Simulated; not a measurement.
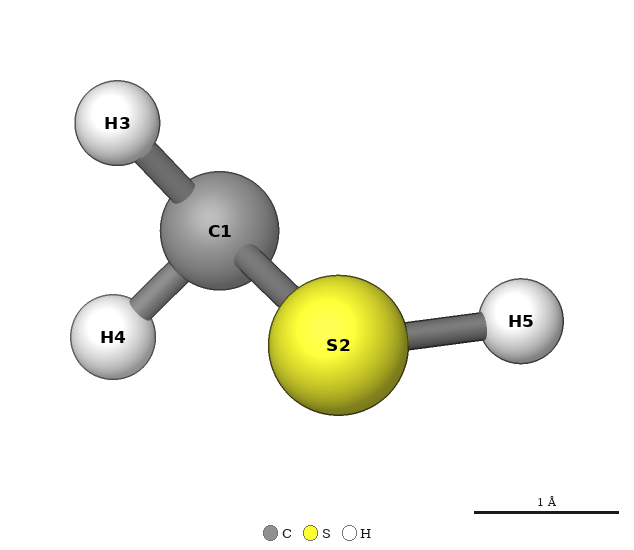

(Drawn from a calculation with the program.)

The atoms are numbered. Charge −1, singlet. Geometry: atoms displaced at random (about 0.03 Å) from a stationary point of GFN2-xTB.

Estimate the angles S2–C1–H3, S2–C1–H4, H3–C1–H4, C1–S2–H5.

```json
{"angle": "S2–C1–H3", "degrees": "104.5"}
{"angle": "S2–C1–H4", "degrees": "105.3"}
{"angle": "H3–C1–H4", "degrees": "99.5"}
{"angle": "C1–S2–H5", "degrees": "99.5"}
```

Cost: the CCSD(T)/def2-TZVPPD run behind this (5 atoms in its input) took 20 s of wall time on 4 threads (processor not recorded). The program was a development build.
